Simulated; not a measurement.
# What a change does: single-point calculation on C₂H₅Cu

System: C₂H₅Cu (Cu(C2H4)H).
Method of the first run: RKS PBE0-D4/def2-TZVP.

The geometry comes from this level: r2SCAN-D4/def2-TZVP. Text and figures count atoms from 1; the logs count them from 0 in places.

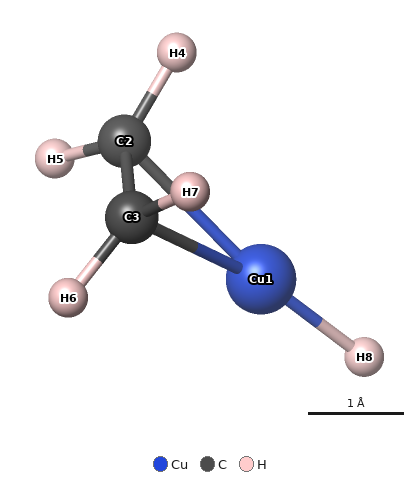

The input geometry (ball-and-stick view, seen at a tilt; atoms are numbered from 1 in the order of the input). Sticks mark near contacts.

Input file, the first run:
```yaml
crystal:
  periodic: [false, false, false]
  atoms:
    - {symbol: Cu, position_ang: [-0.003024, 0.004481, -1.315304]}
    - {symbol: C, position_ang: [-0.386184, 0.559494, 0.638581]}
    - {symbol: C, position_ang: [0.387896, -0.562077, 0.632555]}
    - {symbol: H, position_ang: [0.053609, 1.548703, 0.723854]}
    - {symbol: H, position_ang: [-1.467074, 0.499172, 0.723794]}
    - {symbol: H, position_ang: [-0.051302, -1.552035, 0.712865]}
    - {symbol: H, position_ang: [1.469267, -0.502575, 0.712940]}
    - {symbol: H, position_ang: [-0.003177, 0.004837, -2.829286]}
basis:
  gaussian: {orbitals: def2-TZVP, initial_orbitals: start.molden}
hamiltonian: {xc: pbe0, dispersion: d4}
scf: {omitted_lower_state_checks: [starts]}
output: {orbitals: {seedname: orbitals}}
```

Command:
```bash
dft run in.yaml --threads 4 --pin off --events-out ev --progress --plain --max-ram 3916MiB
```

Hardware: 4 threads of Arm Neoverse V1, 23 GiB of memory available, shared host.

Output (the first run):
```
Functional definition: PBE0
  parameter a = 0.25
  parameter kappa = 0.804
  parameter beta = 0.06672455060314922
  exchange = (1 - a)*pbe_x(kappa = kappa, mu = beta*pi^2/3) + a*exact_x
  correlation = pbe_c(beta = beta)
these checks for a lower state are left out or cut short: starts
1122 factors; their error is unknown
mean field evaluation 1: about -46785.0832 eV, gradient 1.0e2 eV
mean field evaluation 2: about -46786.8943 eV, gradient 3.1e0 eV
mean field evaluation 4: about -46786.9724 eV, gradient 4.1e-1 eV
mean field evaluation 8: about -46786.9726 eV, gradient 1.1e-5 eV
mean field -46786.97263963 eV, -1719.3895311573 hartree, gradient 1.1e-5 eV, S^2 0.000000; 0 other end points of the search recorded, 0 dependent functions left out
reference -46786.97267750 eV, -1719.3895325488 hartree; 23, 23 occupied and 114, 114 virtual orbitals, 1122 factors
Total energy: -46787.07512398 eV, -1719.3932973878 hartree
Checks for a lower state left out: starts
```

For the second run the input was changed thus:
```diff
-  gaussian: {orbitals: def2-TZVP, initial_orbitals: start.molden}
+  gaussian: {orbitals: def2-TZVPD, initial_orbitals: start.molden}
```

What does this change do to the results?

The total energy of the second run is 0.6 kcal/mol lower, which measures the change of settings and not a stability. The LUMO goes from −1.73 to −1.80 eV. The basis functions go from 137 to 167.

Output (the second run):
```
Functional definition: PBE0
  parameter a = 0.25
  parameter kappa = 0.804
  parameter beta = 0.06672455060314922
  exchange = (1 - a)*pbe_x(kappa = kappa, mu = beta*pi^2/3) + a*exact_x
  correlation = pbe_c(beta = beta)
these checks for a lower state are left out or cut short: starts
1151 factors; their error is unknown
mean field evaluation 1: about -46786.8708 eV, gradient 7.0e0 eV
mean field evaluation 2: about -46786.8960 eV, gradient 5.6e-2 eV
mean field evaluation 4: about -46786.9978 eV, gradient 2.4e-4 eV
mean field -46786.99782972 eV, -1719.3904568762 hartree, gradient 1.2e-5 eV, S^2 0.000000; 0 other end points of the search recorded, 0 dependent functions left out
reference -46786.99786680 eV, -1719.3904582387 hartree; 23, 23 occupied and 144, 144 virtual orbitals, 1151 factors
Total energy: -46787.10031329 eV, -1719.3942230777 hartree
Checks for a lower state left out: starts
```

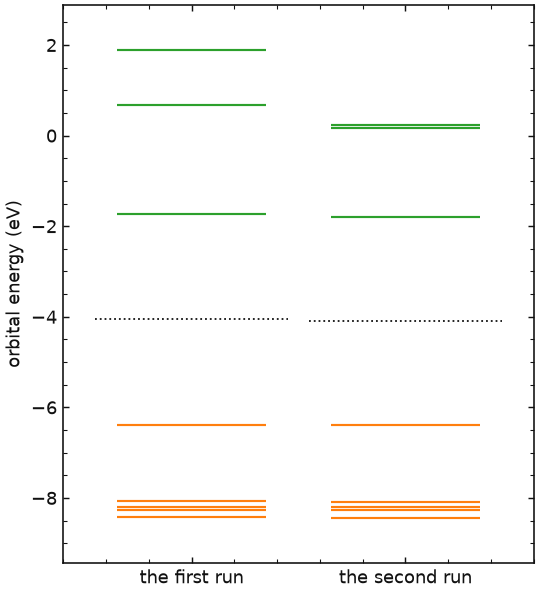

The five highest filled and three lowest empty orbital energies of the two runs; the dotted lines part filled from empty levels. The HOMO–LUMO gap is 4.65 eV in the first run and 4.59 eV in the second run.

The two runs side by side:

| quantity | the first run | the second run |
| --- | --- | --- |
| outcome | converged | converged |
| total energy (hartree) | −1719.393297 | −1719.394223 |
| HOMO (eV) | −6.38 | −6.39 |
| LUMO (eV) | −1.73 | −1.80 |
| basis functions | 137 | 167 |
| wall time (shared host) | 1.7 s | 2 s |
